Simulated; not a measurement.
# Ge2BiO2: from a guess to a relaxed structure

Where does this trial cell of Ge2BiO2 go when cell and atoms are let free?

Method: DFT PBE, scalar-relativistic, plane waves, PAW.

3 further runs of the same task are left out: 2 that didn't finish, 1 set aside as unsound or not needed. Runs told in other sessions of the task aren't counted.

## Step 1: The starting structure

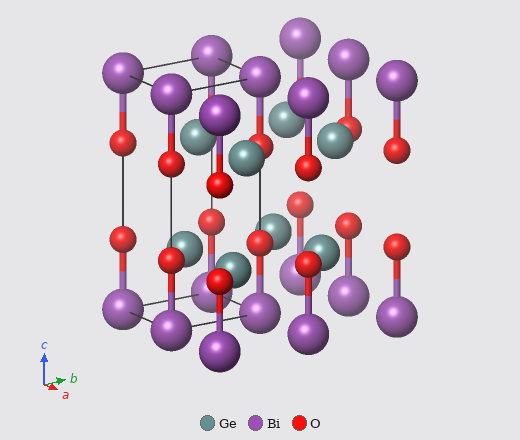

Start, viewed slightly off an axis; germanium teal, bismuth purple, oxygen red. 2×2×1 cells are drawn. Atoms on the faces are drawn again on the opposite ones.

Coordinates:

```
CELL_PARAMETERS angstrom
4.03093 0.00000 0.00000
-2.01546 3.49088 0.00000
0.00000 0.00000 6.94782
ATOMIC_POSITIONS crystal
Ge 0.33333 0.66667 0.70987
Ge 0.66667 0.33333 0.29013
Bi 0.00000 0.00000 0.00000
O 0.00000 0.00000 0.70417
O 0.00000 0.00000 0.29583
```

Recipe of the guess: random cell by space group and Wyckoff sites (P-3m1, No. 164). The dimensions are guesses.

## Step 2: Probe: one point on a coarse mesh

File input.yaml:

```yaml
crystal:
  lattice:
    - [4.03092605, 0.0, 0.0]
    - [-2.01546303, 3.49088436, 0.0]
    - [0.0, 0.0, 6.94781618]
  atoms:
    - { symbol: Ge, position: [0.33333333, 0.66666667, 0.70986989] }
    - { symbol: Ge, position: [0.66666667, 0.33333333, 0.29013011] }
    - { symbol: Bi, position: [0.0, 0.0, 0.0] }
    - { symbol: O, position: [0.0, 0.0, 0.70417223] }
    - { symbol: O, position: [0.0, 0.0, 0.29582777] }
basis:
  ecutwfc: 420
kpoints:
  mp_grid: { grid: [6, 6, 4] }
hamiltonian:
  xc: pbe
scf:
  occupations: { method: gaussian, width: 0.1 }
  lower_state_search: "off"
output:
  forces: true
  stress: true
  eigenvalues: true
```

Started as:

```sh
$ dft run input.yaml --threads 1 --pin off --max-ram 2560MiB --backend cpu --events-out ev --progress --plain --runs-dir out
```

The log of the run, shortened:

```text
Warning: RAYON_NUM_THREADS=1 ignored (pool sized by the plan → 1); use --threads N
[...]
Pseudopotentials: kind: paw
Pseudopotential: Ge, paw, valence charge 14, recommended cutoff 420 eV (normal), Ge.paw
Pseudopotential: Bi, paw, valence charge 15, recommended cutoff 420 eV (normal), Bi.paw
Pseudopotential: O, paw, valence charge 6, recommended cutoff 420 eV (normal), O.paw
Functional definition: PBE
[...]
Crystal: 5 atoms, lattice volume = 97.766 Å³
Basis set: ecut = 420 eV, 1919 PW (Γ), exchange–correlation on 54×54×96 points (8 copies of the dense FFT grid, shifted against one another)
Bands: 33, of which v1, the nominal top of the filled ones, is band 28 counted from 1 (27 counted from 0)
Symmetry: 12 space group operations
[...]
SCF converged after 7 iterations
Free energy (F): -22116.051318 eV
[...]
E sigma→0 (E₀):  -22116.045187 eV
Entropy (-TS):   -0.012262 eV (-2.452 meV/atom)
Fermi energy:    8.630804 eV
[...]
--- Forces (eV/Å), atoms counted from 1 ---
  atom   1  Ge    -0.00000000    -0.00000000    -1.00347181
  atom   2  Ge    -0.00000000     0.00000000     1.00347181
  atom   3  Bi     0.00000000    -0.00000000     0.00000000
  atom   4  O     -0.00000000     0.00000000    -3.96360255
  atom   5  O      0.00000000    -0.00000000     3.96360255
[...]
--- Stress (GPa, compression-positive) ---
       -2.945687       0.000000       0.000000
        0.000000      -2.945687       0.000000
        0.000000       0.000000      37.190101
  P = ⅓ Tr σ = 10.4329 GPa (104.329 kbar)
--- Band table (eV; the first three rows and the last of 24) ---
[...]
```

Run time: 9.5 s. Hardware: 1 thread of Intel Xeon at 2.50GHz (Skylake/Cascade Lake), shared host; peak memory 0.41 GiB.

From the probe: pressure 10.4 GPa, largest force 3.96 eV/Å, gap on this mesh none (metal). A guess like this is first relaxed loosely on the coarse mesh.

(Continued in part 2 of 3.)
